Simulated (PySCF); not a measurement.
# Frequency calculation, with input and output: OO$_{2}$

OO$_{2}$, computed with RKS-based PBE0, O def2-TZVP; non-relativistic Hamiltonian; density fitting (PySCF 2.14.0).

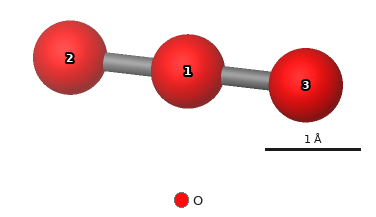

Figure 1. The structure as given in the input (ball-and-stick view, seen at a tilt; atoms are numbered from 1 in the order of the input). Bond lengths as drawn: O–O 1.27 Å.

**Input file**
```python
from pyscf import gto, scf, dft
mol = gto.M(atom='''
O      0.000000     0.000000    -0.000000
O      0.000000     0.000000     1.274971
O     -0.000000     0.000000    -1.274971''',
    basis={'O': 'def2-TZVP'},
    charge=0, spin=0)
mf = dft.RKS(mol, xc='PBE0')
mf.grids.atom_grid = (75, 302)
aux = {'O': 'def2-universal-JKFIT'}
mf = mf.density_fit(auxbasis=aux)
mf.conv_tol = 1e-09
mf.diis_space = 10
mf.max_cycle = 60
mf.verbose = 4
mf.kernel()
```

The script is an equivalent of the set-up of the self-consistent field. The run itself was carried out by a driver, which started from the orbitals of the step before it where there was one and computed the further properties.

Machine: 2 threads of Arm Neoverse V2, 24 GiB of memory available, shared host.

Run as:
```bash
OMP_NUM_THREADS=2 python axn.py task.json out
```

**Output**
```
init E= -225.143475853439
  HOMO = -0.260409997445187  LUMO = -0.174749429157984  gap/eV = 2.33094
cycle= 1 E= -225.143475853439  delta_E= 2.27e-13  |g|= 1.01e-07  |ddm|= 6.18e-08
  HOMO = -0.260409995897383  LUMO = -0.174749427080108  gap/eV = 2.33094
Extra cycle  E= -225.143475853439  delta_E= 3.98e-13  |g|= 2.24e-07  |ddm|= 1.24e-07
converged SCF energy = -225.143475853439
```

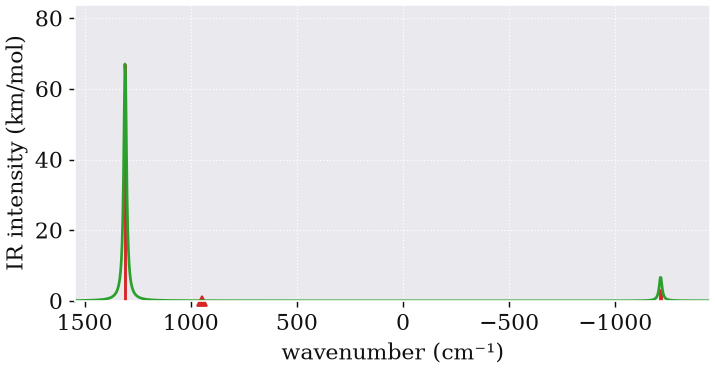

Figure 2. Harmonic infrared spectrum, unscaled: sticks (degenerate modes added up, dark ones marked on the axis) with a Lorentzian envelope of 16 cm⁻¹ full width, scaled to the tallest stick; imaginary modes are drawn at negative wavenumbers. 4 modes from 1214i to 1309 cm⁻¹, 2 imaginary beyond 8i (1214i, 1213i cm⁻¹): not a minimum. The strongest line is at 1309 cm⁻¹ (67 km/mol). All modes, in cm⁻¹ (km/mol): 1214i (3.4), 1213i (3.4), 949 (0.0), 1309 (67).

**Summary**

```tsv
quantity	value
outcome	converged
total energy	−225.143476 hartree
HOMO	−7.09 eV
LUMO	−4.76 eV
zero-point energy	0.005145 hartree
dipole moment	0.00 D
wavenumbers, lowest and highest	1214i and 1309 cm⁻¹
wall time	45 s (CPU time 82 s)
peak memory	0.85 GiB
```

**Notes**

Checks after the run noted: the SCF density has lower symmetry than the nuclear frame.
